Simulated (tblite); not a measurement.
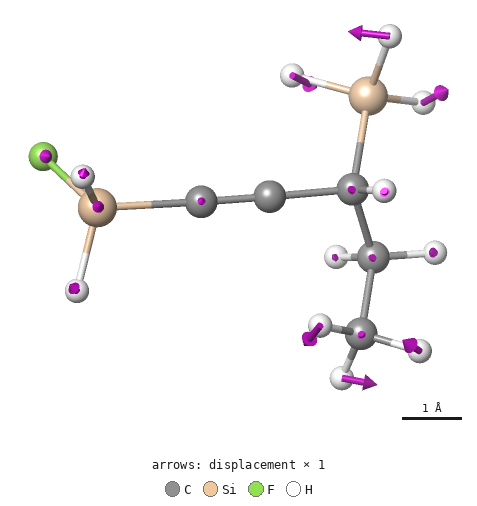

A relaxation of C₅H₁₁FSi₂. The starting structure is drawn; purple arrows show the displacements, at their true length. The two geometries are superimposed by the best rigid fit.

Style: ball-and-stick. Shown from a free direction.

Level of theory: GFN2-xTB geometry optimisation, gas phase (tblite 0.8.0). 

Question: Describe the change and its energy.

Answer: An H atom moves most after the best rigid fit: 0.84 Å. By element the largest moves are H 0.84 Å, F 0.28 Å, Si 0.21 Å, C 0.12 Å. Some distances before and after: F–Si 1.704 → 1.614 Å, C–H 1.139 → 1.089 Å, C–Si 1.878 → 1.921 Å, C–C 1.470 → 1.440 Å. Bond angles that change, for instance: C–Si–H 113.4° → 107.2°, C–Si–H 105.9° → 111.9°, H–C–H 113.7° → 108.6°. Among other motions, groups turn about C–Si by about 35°, C–C by about 35°. Over 121 geometry steps the energy falls by 12.0 kcal/mol.

Cost: the GFN2-xTB geometry optimisation behind this (19 atoms in its input) took 1.6 s of wall time on one thread of Arm Neoverse N1, with a peak memory of 0.18 GiB. The host was shared, so the time is rough.
